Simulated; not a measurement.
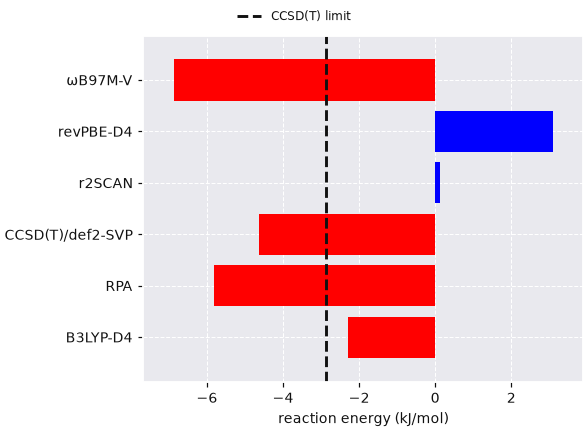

Electronic reaction energy of B₂SiH₆O (OBB[SiH3]) + CH₄ (C) → CH₆B₂O (CBBO) + SiH₄ ([SiH4]) (SMILES in brackets) at several levels (functionals in def2-TZVPP unless a basis is named), isolated molecules at PBE0-D4 triple-zeta geometries, minima by their frequencies, no zero-point or thermal terms. The line is frozen-core CCSD(T) at the basis limit (MP2 extrapolated from triple and quadruple zeta, plus CCSD(T) less MP2 in a smaller set). RPA holds a correlation term that converges slowly with the basis, so part of the distance to the limit is basis error. No dispersion term is added to r2SCAN. The distance of CCSD(T)/def2-SVP to the limit includes basis error.

Question: What do zero-point energy and temperature add?

Answer: Zero-point change −4.2 kJ/mol; at 298.15 K and 1 bar the CCSD(T) limit plus thermal terms gives an enthalpy of reaction of −8.5 and a free energy of −7.4 kJ/mol (harmonic PBE0-D4 modes, ideal gas).

Question: Give the values.

Answer:
```csv
level,kJ/mol,less CCSD(T) limit
ωB97M-V,−6.9,−4.0
revPBE-D4,3.1,6.0
r2SCAN,0.1,3.0
CCSD(T)/def2-SVP,−4.6,−1.8
RPA,−5.8,−2.9
B3LYP-D4,−2.3,0.6
CCSD(T) limit,−2.9,0.0
```

Known limits of this run: one conformer of each flexible molecule.
